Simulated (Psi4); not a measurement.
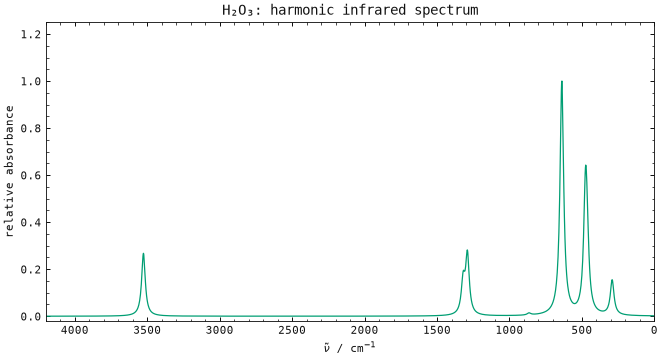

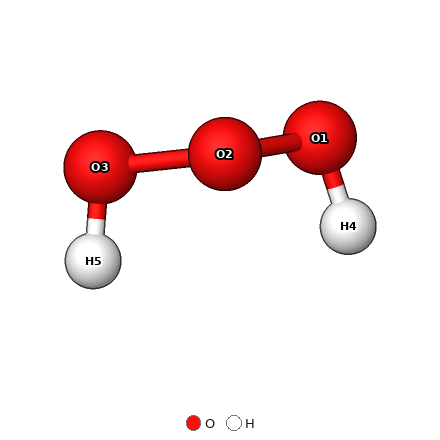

Infrared spectrum of H₂O₃, SMILES OOO. Unscaled harmonic wavenumbers and double-harmonic intensities, BP86/pcseg-1 with Psi4 1.11, at a geometry relaxed at this level, isolated molecule. Modes within 2 cm⁻¹ of each other count as one line, with their intensities summed. Lorentzian lines of 30 cm⁻¹ full width. Close modes add up in the curve.

Q: Which lines are the most intense?

A: 638.5 cm⁻¹ (162.4 km/mol), 475.3 cm⁻¹ (81.0 km/mol) and 3526.2 cm⁻¹ (43.7 km/mol).

Q: List the modes.

A:
```csv
cm⁻¹,km/mol
291.2,24.3
463.7,33.4
475.3,81.0
638.5,162.4
864.9,1.4
1290.1,41.1
1319.5,22.6
3526.2 (×2),43.7
```

Note: double-zeta basis.

The Psi4 run behind this (5 atoms in its input) took 85 s of wall time on one thread of Intel Xeon Platinum 8259CL (Skylake/Cascade Lake). The host was shared with other jobs.
